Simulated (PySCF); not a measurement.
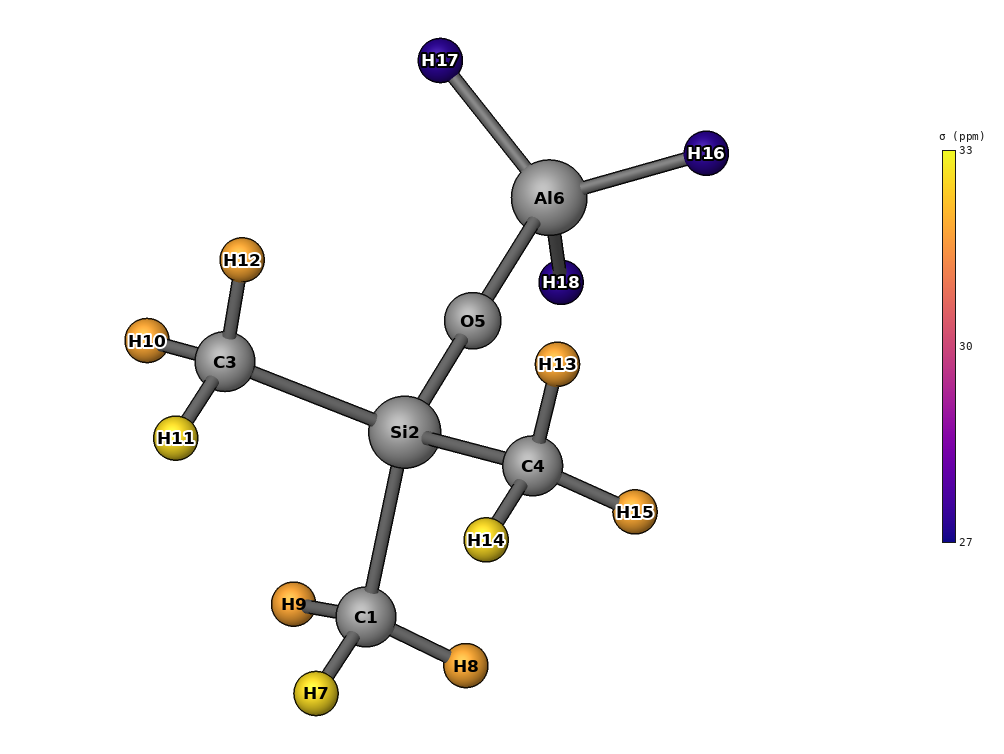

Atoms are coloured by their isotropic NMR shieldings (H only, the others grey). The species has charge −1 and is a spin singlet. Geometry: an image of a reaction path computed with GFN2-xTB, not a minimum. Method: GIAO PBE0/pcSseg-1 NMR shielding, non-relativistic, gas phase (PySCF 2.14.0).

Give the isotropic NMR shieldings of the H atoms atom by atom.

```csv
atom,σ (ppm)
H7,32.58
H8,31.84
H9,31.80
H10,31.82
H11,32.58
H12,31.84
H13,31.82
H14,32.57
H15,31.85
H16,27.32
H17,27.32
H18,27.32
```

The PBE0/pcSseg-1 NMR shielding run behind this (18 atoms in its input) took 20 s (wall time) on one thread of Arm Neoverse V1, with a peak memory of 0.93 GiB. The host was shared, so the time is rough.
